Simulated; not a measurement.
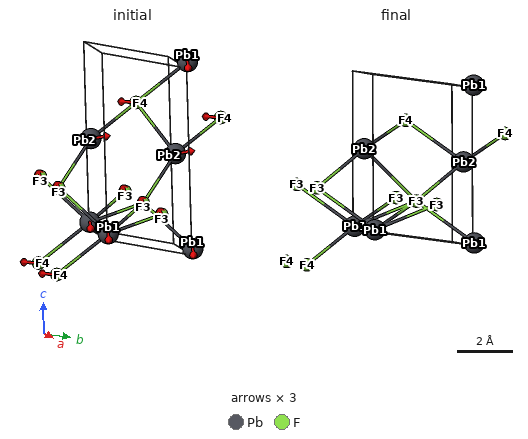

The structure of solid PbF (a generated structure, set up in P1) (coarse preliminary run) before (left) and after (right) a relaxation, at one scale. The red arrows give the displacements (the part carried along by the change of the cell is left out), magnified 3 times.

Style: ball-and-stick. Shown: the cell of the calculation, slightly off an axis.

The calculation used an electronic-structure code, DFT PBE, scalar-relativistic, plane waves, PAW. (plane-wave cutoff 420 eV; k-point mesh 6 × 6 × 6; occupations gaussian; smearing width 0.2 eV; no spin polarisation; cell and atoms relaxed; force threshold 0.025 eV/Å; at most 60 steps)

Question: Describe what moved and what it gained.

Answer: The run was cut off at its time limit before the relaxation converged, so the last structure is only a point on the way. The energy falls by 0.478 eV per cell of the calculation in 11 geometry steps. The largest force component goes from 0.57 to 0.063 eV/Å. The pressure goes from 1.80 to 0.21 GPa. The largest move relative to the cell is that of F4, 0.39 Å along [−3 −1 0]. By element the largest moves are F 0.39 Å, Pb 0.34 Å. Cell: a 3.624 → 3.441 Å (−5.1 %), b 3.682 → 4.140 Å (+12.4 %), c 6.910 → 5.823 Å (−15.7 %), α 99.1° → 97.8°, β 98.8° → 90.2°, γ 108.7° → 104.0°. Volume −5.3 %. Among the contacts that change: Pb1–F4 2.856 → 3.547 Å, Pb1–F4 (another image) 3.050 → 2.563 Å, Pb1–F3 2.514 → 2.918 Å, Pb1–F4 (another image) 3.131 → 2.778 Å. The space group stays P1 (No. 1).

Time and hardware: the PBE cell relaxation behind this (4 atoms in its input) was stopped at its time limit after 3.9 min of wall time on one thread of Arm Neoverse V2, with a peak memory of 0.45 GiB. Command: `dft run input.yaml --threads 1 --pin off --max-ram 2048MiB --backend cpu --events-out ev --progress --plain --runs-dir out`. The host was shared, and the program was a development build.
